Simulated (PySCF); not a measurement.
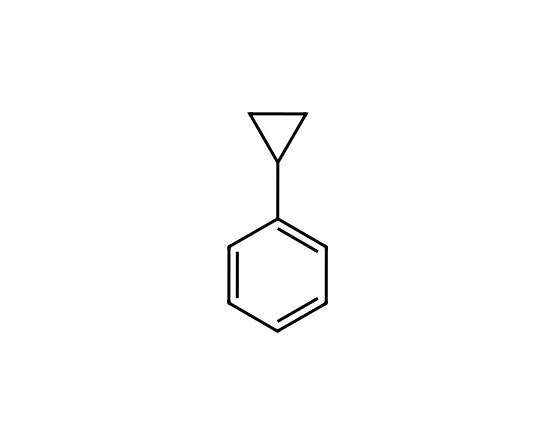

Structural formula above. Computed geometry: PBE0-D3(BJ)/def2-SVP optimisation. No frequency run is at hand to confirm it as a minimum.

What does the molecule look like in three dimensions?

Formula C₉H₁₀. Its SMILES string is `c1ccc(C2CC2)cc1`. Independent rings (smallest set): 1 of 3 members, 1 of 6 members, 1 of them aromatic. This geometry has Cs symmetry. Coordination, clear cases only: 6 C trigonal planar.

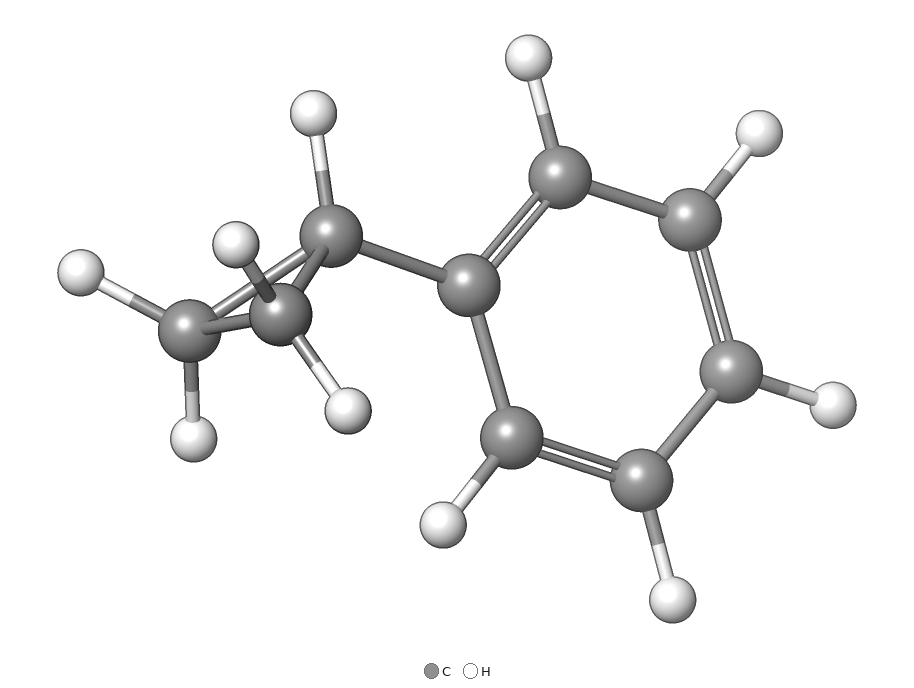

The PBE0-D3(BJ)/def2-SVP geometry optimisation behind this (19 atoms in its input) took 2.4 min on one thread (processor not recorded).
